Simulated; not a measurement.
# Geometry relaxation of C2H5FOSi (part 1 of 2)

C2H5FOSi, computed with RKS PBE-D4/def2-SVP.

It belongs to a series of runs on one base structure; here: end point B relaxed. Figures and captions count atoms from 1; the log counts them from 0 in places.

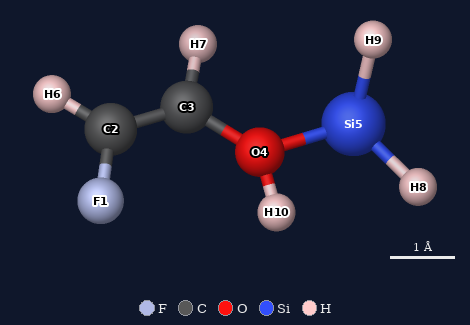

*The structure as given in the input (ball-and-stick view, seen at a tilt; atoms are numbered from 1 in the order of the input).*

Key numbers

- outcome: converged
- total energy: −14774.9835 eV
- mean-field energy: −14774.7954 eV
- largest force (length of the vector) at the end: 0.016 eV/Å
- hardware: 2 threads of Arm Neoverse V2, 24 GiB of memory available, shared host
- wall time: 40 s (CPU time 76 s)
- peak memory: 0.14 GiB

Input file
```yaml
crystal:
  periodic: [false, false, false]
  atoms:
    - { symbol: F, position_ang: [-2.6074, 0.8492, 0.3866] }
    - { symbol: C, position_ang: [-1.4729, 1.1366, 0.9588] }
    - { symbol: C, position_ang: [-0.3775, 0.5512, 0.5438] }
    - { symbol: O, position_ang: [-0.25, -0.336, -0.4829] }
    - { symbol: Si, position_ang: [1.0964, -1.0752, -0.9775] }
    - { symbol: H, position_ang: [-1.5685, 1.8685, 1.7627] }
    - { symbol: H, position_ang: [0.6292, 0.7598, 1.0426] }
    - { symbol: H, position_ang: [0.8806, -1.9725, -2.1018] }
    - { symbol: H, position_ang: [1.6821, -1.8087, 0.2188] }
    - { symbol: H, position_ang: [-0.71622, -0.53097, -1.33421] }
basis:
  gaussian: { orbitals: def2-SVP }
hamiltonian:
  xc: pbe
  dispersion: d4
relax:
  f_tol: 0.02
  max_steps: 50
output:
  orbitals: {}
```

Run as:
```bash
dft run input.yaml --threads 2 --pin off --max-ram 3072MiB --backend cpu --events-out ev --progress --plain --runs-dir out
```

What the program printed
```
The last accepted step is kept in [file] (removed where the run ends without a failure and the disk answers)
Engine: dft, aarch64-unknown-linux-gnu
Functional definition: PBE
  parameter kappa = 0.804
  parameter beta = 0.06672455060314922
  exchange = pbe_x(kappa = kappa, mu = beta*pi^2/3)
  correlation = pbe_c(beta = beta)
1093 factors; their error is unknown
mean field evaluation 1: about -14767.0534 eV, gradient 4.4e1 eV
mean field evaluation 2: about -14764.4386 eV, gradient 5.5e1 eV
mean field evaluation 4: about -14771.5287 eV, gradient 6.8e0 eV
mean field evaluation 8: about -14771.6452 eV, gradient 2.0e-1 eV
mean field evaluation 16: about -14771.5734 eV, gradient 1.7e-3 eV
mean field -14771.57336560 eV, -542.8453086536 hartree, gradient 2.4e-5 eV, S^2 0.000000; 1 other end points of the search recorded, 0 dependent functions left out
the calculation of the forces begins
reference -14771.57339837 eV, -542.8453098580 hartree; 24, 24 occupied and 75, 75 virtual orbitals, 1093 factors
relax step   1: F+E_penalty+E_count = -14771.76778231 eV  Δ(F+E_penalty+E_count) = +0.000e0 eV  max|allowed force component| = 1.013e1 eV/Å  Δτ_max = 0.0000 Å  (48 SCF iters, accepted)
these checks for a lower state are left out or cut short: starts, cluster_reference, orbital_swaps, neighbouring_geometries, increment
1093 factors; their error is unknown
mean field evaluation 32: about -14773.2703 eV, gradient 2.6e-5 eV
mean field -14773.27027441 eV, -542.9076689023 hartree, gradient 2.6e-5 eV, S^2 0.000000; 0 other end points of the search recorded, 0 dependent functions left out
[... from here on the field's lines of each further geometry are left out, up to the last ...]
relax step   2: F+E_penalty+E_count = -14773.46313312 eV  Δ(F+E_penalty+E_count) = -1.695e0 eV  max|allowed force component| = 6.329e0 eV/Å  Δτ_max = 0.1947 Å  (36 SCF iters, accepted)
relax step   3: F+E_penalty+E_count = -14774.45777517 eV  Δ(F+E_penalty+E_count) = -9.946e-1 eV  max|allowed force component| = 2.108e0 eV/Å  Δτ_max = 0.1945 Å  (36 SCF iters, accepted)
relax step   4: F+E_penalty+E_count = -14774.74045013 eV  Δ(F+E_penalty+E_count) = -2.827e-1 eV  max|allowed force component| = 1.267e0 eV/Å  Δτ_max = 0.2000 Å  (30 SCF iters, accepted)
relax step   5: F+E_penalty+E_count = -14774.87539184 eV  Δ(F+E_penalty+E_count) = -1.349e-1 eV  max|allowed force component| = 7.481e-1 eV/Å  Δτ_max = 0.1928 Å  (30 SCF iters, accepted)
relax step   6: F+E_penalty+E_count = -14774.90895385 eV  Δ(F+E_penalty+E_count) = -3.356e-2 eV  max|allowed force component| = 3.219e-1 eV/Å  Δτ_max = 0.2000 Å  (29 SCF iters, accepted)
relax step   7: F+E_penalty+E_count = -14774.92098071 eV  Δ(F+E_penalty+E_count) = -1.203e-2 eV  max|allowed force component| = 1.354e-1 eV/Å  Δτ_max = 0.1887 Å  (29 SCF iters, accepted)
relax step   8: F+E_penalty+E_count = -14774.94448064 eV  Δ(F+E_penalty+E_count) = -2.350e-2 eV  max|allowed force component| = 1.123e-1 eV/Å  Δτ_max = 0.1998 Å  (28 SCF iters, accepted)
relax step   9: F+E_penalty+E_count = -14774.93960854 eV  Δ(F+E_penalty+E_count) = +4.872e-3 eV  max|allowed force component| = 4.831e-1 eV/Å  Δτ_max = 0.1951 Å  (30 SCF iters, rejected (line search))
relax step  10: F+E_penalty+E_count = -14774.94982653 eV  Δ(F+E_penalty+E_count) = -5.346e-3 eV  max|allowed force component| = 2.064e-1 eV/Å  Δτ_max = 0.0976 Å  (30 SCF iters, accepted)
relax step  11: F+E_penalty+E_count = -14774.95668016 eV  Δ(F+E_penalty+E_count) = -6.854e-3 eV  max|allowed force component| = 1.542e-1 eV/Å  Δτ_max = 0.0960 Å  (30 SCF iters, accepted)
relax step  12: F+E_penalty+E_count = -14774.96288742 eV  Δ(F+E_penalty+E_count) = -6.207e-3 eV  max|allowed force component| = 1.107e-1 eV/Å  Δτ_max = 0.0714 Å  (30 SCF iters, accepted)
relax step  13: F+E_penalty+E_count = -14774.96845509 eV  Δ(F+E_penalty+E_count) = -5.568e-3 eV  max|allowed force component| = 2.058e-1 eV/Å  Δτ_max = 0.1884 Å  (29 SCF iters, accepted)
relax step  14: F+E_penalty+E_count = -14774.97133661 eV  Δ(F+E_penalty+E_count) = -2.882e-3 eV  max|allowed force component| = 3.034e-1 eV/Å  Δτ_max = 0.1017 Å  (29 SCF iters, accepted)
relax step  15: F+E_penalty+E_count = -14774.97549000 eV  Δ(F+E_penalty+E_count) = -4.153e-3 eV  max|allowed force component| = 2.673e-1 eV/Å  Δτ_max = 0.1391 Å  (30 SCF iters, accepted)
relax step  16: F+E_penalty+E_count = -14774.98146109 eV  Δ(F+E_penalty+E_count) = -5.971e-3 eV  max|allowed force component| = 7.564e-2 eV/Å  Δτ_max = 0.0660 Å  (31 SCF iters, accepted)
relax step  17: F+E_penalty+E_count = -14774.98186861 eV  Δ(F+E_penalty+E_count) = -4.075e-4 eV  max|allowed force component| = 8.019e-2 eV/Å  Δτ_max = 0.0514 Å  (31 SCF iters, accepted)
relax step  18: F+E_penalty+E_count = -14774.98247028 eV  Δ(F+E_penalty+E_count) = -6.017e-4 eV  max|allowed force component| = 3.349e-2 eV/Å  Δτ_max = 0.0170 Å  (31 SCF iters, accepted)
relax step  19: F+E_penalty+E_count = -14774.98299457 eV  Δ(F+E_penalty+E_count) = -5.243e-4 eV  max|allowed force component| = 1.539e-2 eV/Å  Δτ_max = 0.0317 Å  (30 SCF iters, accepted)
relax step  20: F+E_penalty+E_count = -14774.98324140 eV  Δ(F+E_penalty+E_count) = -2.468e-4 eV  max|allowed force component| = 2.439e-2 eV/Å  Δτ_max = 0.0337 Å  (31 SCF iters, accepted)
relax step  21: F+E_penalty+E_count = -14774.98334666 eV  Δ(F+E_penalty+E_count) = -1.053e-4 eV  max|allowed force component| = 3.630e-2 eV/Å  Δτ_max = 0.0271 Å  (30 SCF iters, accepted)
relax step  22: F+E_penalty+E_count = -14774.98344056 eV  Δ(F+E_penalty+E_count) = -9.389e-5 eV  max|allowed force component| = 2.340e-2 eV/Å  Δτ_max = 0.0065 Å  (31 SCF iters, accepted)
relax step  23: F+E_penalty+E_count = -14774.98344015 eV  Δ(F+E_penalty+E_count) = +4.093e-7 eV  max|allowed force component| = 1.176e-2 eV/Å  Δτ_max = 0.0032 Å  (24 SCF iters, rejected (line search))
the calculation of the forces begins
reference -14774.79542444 eV, -542.9637171321 hartree; 24, 24 occupied and 75, 75 virtual orbitals, 1093 factors
relax step  24: F+E_penalty+E_count = -14774.98346842 eV  Δ(F+E_penalty+E_count) = -2.786e-5 eV  max|allowed force component| = 1.261e-2 eV/Å  Δτ_max = 0.0016 Å  (24 SCF iters, accepted)
1093 factors; their error is unknown
mean field evaluation 192: about -14774.7946 eV, gradient 5.4e0 eV
```

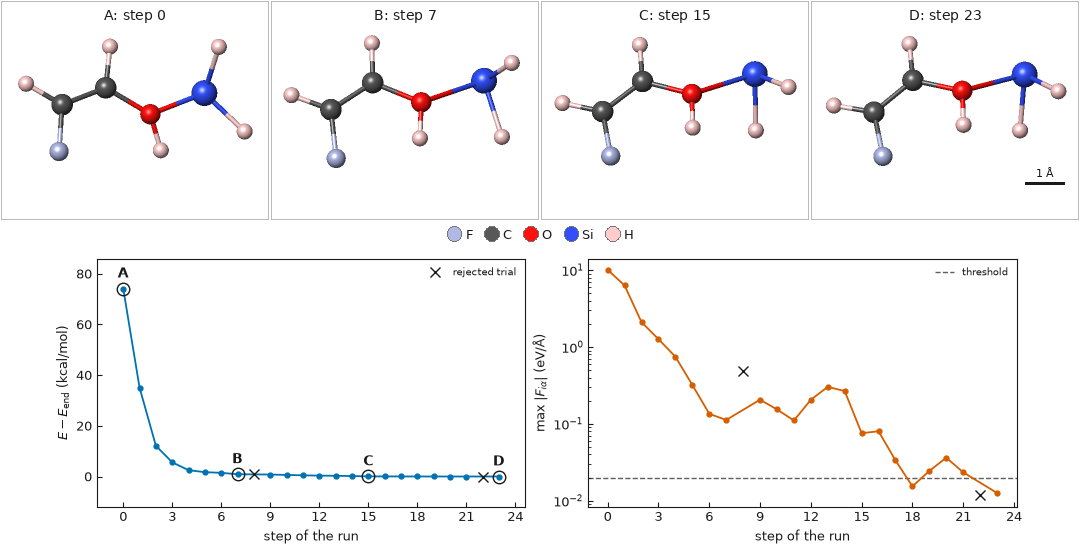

*Frames of the relaxation (ball-and-stick view, seen at a tilt) above the curves, on which the letters mark them (the first geometry is step 0 here and step 1 in the log).*

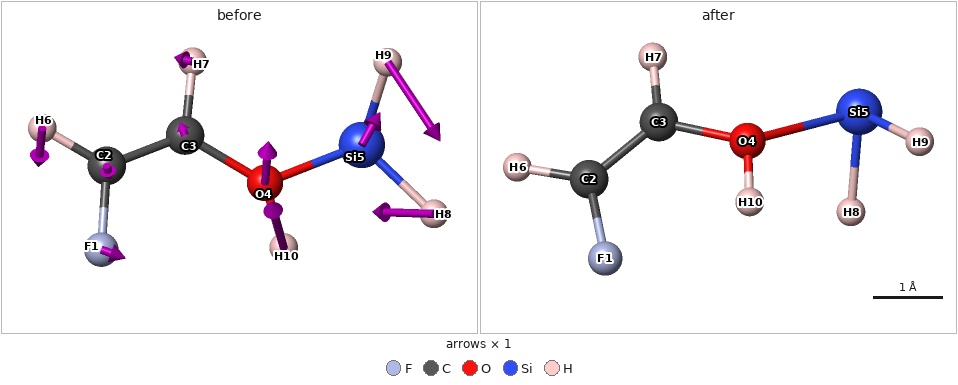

*Before (left) and after (right) the relaxation, at one scale (ball-and-stick view, seen at a tilt). The pink arrows give the displacements, at true length.*

H9 moves most after the best rigid fit: 1.40 Å. By element the largest moves are H 1.40 Å, O 0.82 Å, Si 0.58 Å, F 0.39 Å, C 0.29 Å. Among the contacts that change: O4–Si5 1.614 → 2.114 Å, Si5–H8 1.455 → 1.552 Å, F1–C2 1.303 → 1.353 Å, C3–H7 1.143 → 1.098 Å. Among the angles that change: C3–O4–H10 137.0° → 109.7°, O4–Si5–H8 113.3° → 87.2°, O4–Si5–H9 107.5° → 85.3°. The energy falls by 74.2 kcal/mol in 23 geometry steps. Largest force component: 10 eV/Å at the start, 0.013 eV/Å at the end. The line search rejected the trial steps at points 8, 22 (counted from 0) and went back. (Atoms are counted from 1 in the order of the input.)

```
mean field -14774.79538936 eV, -542.9637158431 hartree, gradient 1.3e-5 eV, S^2 0.000000; 1 other end points of the search recorded, 0 dependent functions left out
the calculation of the forces begins
reference -14774.79542444 eV, -542.9637171321 hartree; 24, 24 occupied and 75, 75 virtual orbitals, 1093 factors
Total energy: -14774.98350349 eV, -542.9706289098 hartree
Atom 0 at    -2.547984     0.495581     0.172618 Å, force     0.003988     0.002468    -0.000632 eV/Å
Atom 1 at    -1.502317     1.199801     0.662606 Å, force     0.004902    -0.006568    -0.000372 eV/Å
Atom 2 at    -0.284906     0.637636     0.696234 Å, force    -0.009584     0.000075    -0.002190 eV/Å
Atom 3 at    -0.063272    -0.655205     0.260309 Å, force    -0.006842     0.012606     0.006434 eV/Å
Atom 4 at     1.677351    -1.118238    -0.845750 Å, force    -0.002177     0.001154    -0.005876 eV/Å
Atom 5 at    -1.743114     2.212616     1.013592 Å, force     0.002884    -0.003229     0.000702 eV/Å
Atom 6 at     0.623464     1.135724     1.059077 Å, force    -0.000189    -0.001787    -0.001466 eV/Å
Atom 7 at     0.839592    -0.858393    -2.126587 Å, force     0.002400     0.000329     0.002507 eV/Å
Atom 8 at     1.188316    -2.583291    -0.758387 Å, force     0.000401    -0.003159     0.001176 eV/Å
Atom 9 at    -0.891349    -1.024303    -0.116822 Å, force     0.004217    -0.001890    -0.000282 eV/Å
Dipole moment:    -0.609258     0.400795     0.349804 e Å
```

Trajectory as extended XYZ (Å, eV, eV/Å), 21 of the 24 frames kept, from step=1 to step=24
```
10
Properties=species:S:1:pos:R:3:forces:R:3 step=1 energy=-14771.76778
F    -2.6074    0.8492    0.3866   -2.1729  -0.3580  -0.8661
C    -1.4729    1.1366    0.9588   -0.7166   0.5922   0.5078
C    -0.3775    0.5512    0.5438    2.8308   0.6581   1.2629
O    -0.2500   -0.3360   -0.4829   -5.3934   0.5041   1.1014
Si    1.0964   -1.0752   -0.9775   10.1300  -0.9029  -1.3526
H    -1.5685    1.8685    1.7627    0.3851   0.2005   0.2829
H     0.6292    0.7598    1.0426   -0.9362  -0.3342  -0.8439
H     0.8806   -1.9725   -2.1018   -1.4577  -1.2389  -0.2632
H     1.6821   -1.8087    0.2188   -0.7884  -0.5512  -0.0535
H    -0.7162   -0.5310   -1.3342   -1.8808   1.4305   0.2243
10
Properties=species:S:1:pos:R:3:forces:R:3 step=2 energy=-14773.46313
F    -2.6493    0.8452    0.3756   -0.7846  -0.0879  -0.3242
C    -1.4944    1.1307    0.9608   -0.2346  -0.0720  -0.0940
C    -0.3683    0.5438    0.5607    0.8391   0.6815   0.4997
O    -0.2340   -0.3625   -0.4649   -3.6238  -0.3183   0.2021
Si    1.2613   -0.9830   -1.0247    6.3289  -0.5375  -1.2259
H    -1.5681    1.8751    1.7633    0.2051   0.0299   0.1228
H     0.6225    0.7620    1.0222   -0.3556  -0.1052  -0.2767
H     0.8189   -2.0236   -2.0473   -0.8711  -0.3358   0.3421
H     1.6412   -1.8557    0.1900   -0.4744  -0.2824  -0.1624
H    -0.7340   -0.4900   -1.3187   -1.0288   1.0276   0.9166
10
Properties=species:S:1:pos:R:3:forces:R:3 step=3 energy=-14774.45778
F    -2.6732    0.8512    0.3569   -0.1041   0.0061  -0.0515
C    -1.5038    1.1276    0.9468   -0.0591  -0.1006  -0.1185
C    -0.3626    0.5461    0.5527   -0.1973   0.0643  -0.2344
O    -0.2528   -0.4192   -0.4464   -1.2939  -0.0788  -0.0129
Si    1.4418   -0.9245   -1.0672    2.1081  -0.9172  -0.4427
H    -1.5563    1.8686    1.7619    0.0571  -0.0580  -0.0692
H     0.6132    0.7519    1.0129    0.0322   0.0305   0.0086
H     0.7678   -2.0233   -1.9952   -0.0242   0.3234   0.4198
H     1.6152   -1.8814    0.1725   -0.0613   0.1025  -0.3831
H    -0.7935   -0.4552   -1.2780   -0.4576   0.6278   0.8838
10
Properties=species:S:1:pos:R:3:forces:R:3 step=4 energy=-14774.74045
F    -2.6416    0.8135    0.2546   -0.0513  -0.1255  -0.0091
C    -1.5133    1.1219    0.9129    0.0307   0.2877   0.1107
C    -0.3371    0.5756    0.5808   -0.2155   0.0083   0.1075
O    -0.2195   -0.4172   -0.3683   -0.9111  -0.0891  -0.4869
Si    1.5023   -0.9595   -1.0893    1.2669  -0.3549  -0.4036
H    -1.6224    1.8719    1.7118   -0.0235   0.0199  -0.0875
H     0.6215    0.8261    1.0516    0.0099   0.0021   0.0882
H     0.7291   -1.9745   -1.9686   -0.1043   0.0702  -0.0071
H     1.6598   -2.0068    0.0366   -0.0193  -0.0019   0.0377
H    -0.8828   -0.4091   -1.1051    0.0174   0.1832   0.6501
10
Properties=species:S:1:pos:R:3:forces:R:3 step=6 energy=-14774.90895
F    -2.5984    0.8411    0.1417   -0.0451   0.0329   0.0966
C    -1.5124    1.1985    0.8669    0.0241  -0.1602  -0.1582
C    -0.3506    0.5649    0.6458   -0.0982  -0.0607   0.0053
O    -0.2443   -0.4835   -0.2483    0.3219   0.2265   0.1065
Si    1.6332   -0.9822   -1.1599   -0.1176  -0.0288   0.0178
H    -1.6737    1.9868    1.6117   -0.0201   0.1151  -0.0258
H     0.5896    0.8163    1.1516    0.0204  -0.0709   0.0427
H     0.7446   -1.8620   -2.0829    0.0580   0.0032   0.0250
H     1.7445   -2.1002   -0.0919    0.0051  -0.0251  -0.0688
H    -1.0367   -0.5377   -0.8179   -0.1485  -0.0319  -0.0409
10
Properties=species:S:1:pos:R:3:forces:R:3 step=7 energy=-14774.92098
F    -2.5894    0.8120    0.1184    0.0265   0.0622  -0.0792
C    -1.5119    1.2194    0.8280   -0.1308  -0.0082   0.1114
C    -0.3481    0.5694    0.6918    0.0946   0.0740  -0.1085
O    -0.1899   -0.4726   -0.1944   -0.1338  -0.1354   0.0735
Si    1.6222   -0.9689   -1.1657    0.1310   0.0052   0.0190
H    -1.6878    2.0714    1.4998   -0.0088  -0.0556   0.0307
H     0.5625    0.8152    1.2510    0.0423   0.0506  -0.0492
H     0.7416   -1.7817   -2.1496   -0.0667   0.0321   0.0314
H     1.7260   -2.1684   -0.1931    0.0111  -0.0330  -0.0268
H    -1.0293   -0.6539   -0.6694    0.0347   0.0082  -0.0024
```
